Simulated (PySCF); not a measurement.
```xyz
17

B    -0.3698   -0.9507    0.1749
C     1.1723   -0.8306   -0.1458
C     1.9104    0.1869    0.7257
H     1.2693   -0.5338   -1.2078
H     1.6451   -1.8227   -0.0630
H     2.9749    0.2677    0.4549
H     1.4756    1.1956    0.6386
H     1.8681   -0.0904    1.7913
C    -1.3405    0.3049    0.1680
C    -1.1557    1.2644   -1.0068
H    -1.1467    0.8490    1.1134
H    -2.3980   -0.0133    0.2328
H    -1.8128    2.1450   -0.9309
H    -0.1205    1.6348   -1.0673
H    -1.3776    0.7742   -1.9682
O    -0.8368   -2.1894    0.4921
H    -1.7858   -2.1922    0.6584
```

Geometry: PBE0-D3(BJ)/def2-SVP.

These are results of PBE0/def2-SVPD, SCF density, gas phase (PySCF 2.14.0), not measurements.

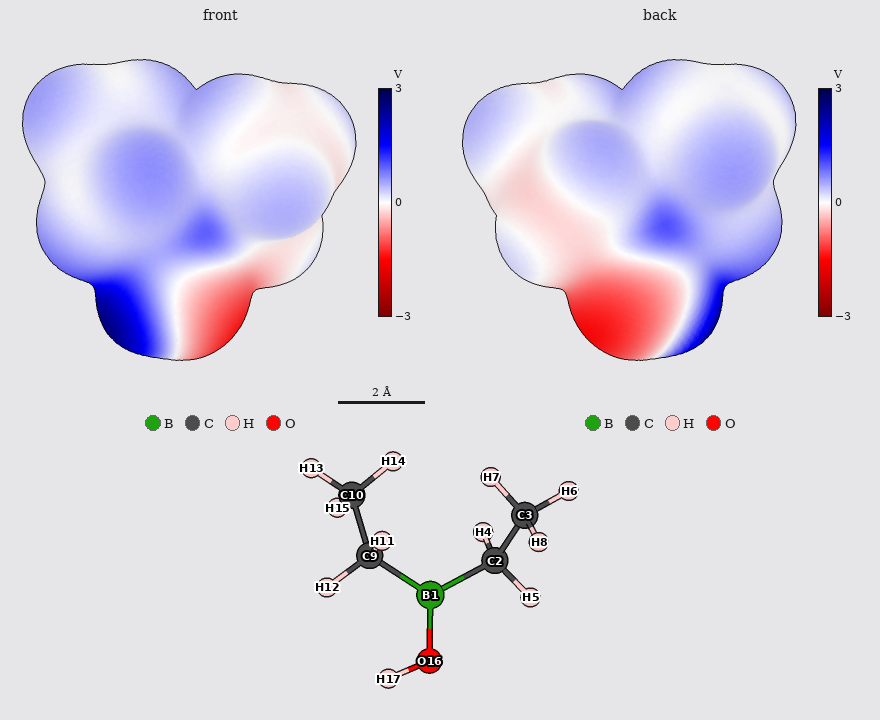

C4H11BO (BEt2(OH)). The molecular electrostatic potential painted on the density surface at 0.002 e/bohr³, seen from the front and from behind; red is negative and blue positive. The bare structure is drawn below in the same view.

Question: Which sites attract a positive test charge, and which a negative one?

Answer: A positive charge is drawn to the negative regions and a negative charge to the positive ones. The most negative region (about −1.4 V, or −32 kcal/mol for a unit charge) lies over O16, the most positive (about +2.4 V, or +55 kcal/mol for a unit charge) over H17. O16 is a likely acceptor of a hydrogen bond.

Timing: the TDDFT PBE0/def2-SVPD run behind this (17 atoms in its input) took 66 s (wall time) on one thread of Arm Neoverse N1, with a peak memory of 0.89 GiB. The host was shared with other jobs.
